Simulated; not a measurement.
# Bands of 2H-WS₂ bilayer along high-symmetry lines

2H-WS₂ bilayer; a = 3.172 Å in the plane. These bands were computed with r²SCAN (a plane-wave cutoff of 500 eV and 18 × 18 × 1 k-points). Zero is the top of the valence band.

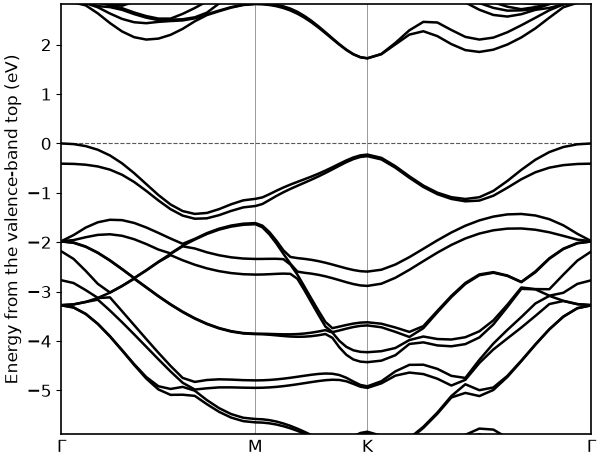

On the lines shown, the highest filled state is at Γ, the lowest empty one at K. That makes an indirect gap of 1.72 eV. Vertical transitions start at 1.95 eV, at K. Spin–orbit coupling is left out.

| point | highest filled (eV) | lowest empty (eV) | difference (eV) |
| --- | --- | --- | --- |
| Γ | 0.00 | 2.87 | 2.87 |
| M | −1.12 | 2.82 | 3.94 |
| K | −0.23 | 1.72 | 1.95 |

Some of these levels lie outside the frame of the plot.

The run (SCF, bands and DOS, r2SCAN-D4, WS2, 6 atoms, k-mesh 18×18×1, cutoff 500 eV) took 45 s on 4 threads of Arm Neoverse V1, shared host.
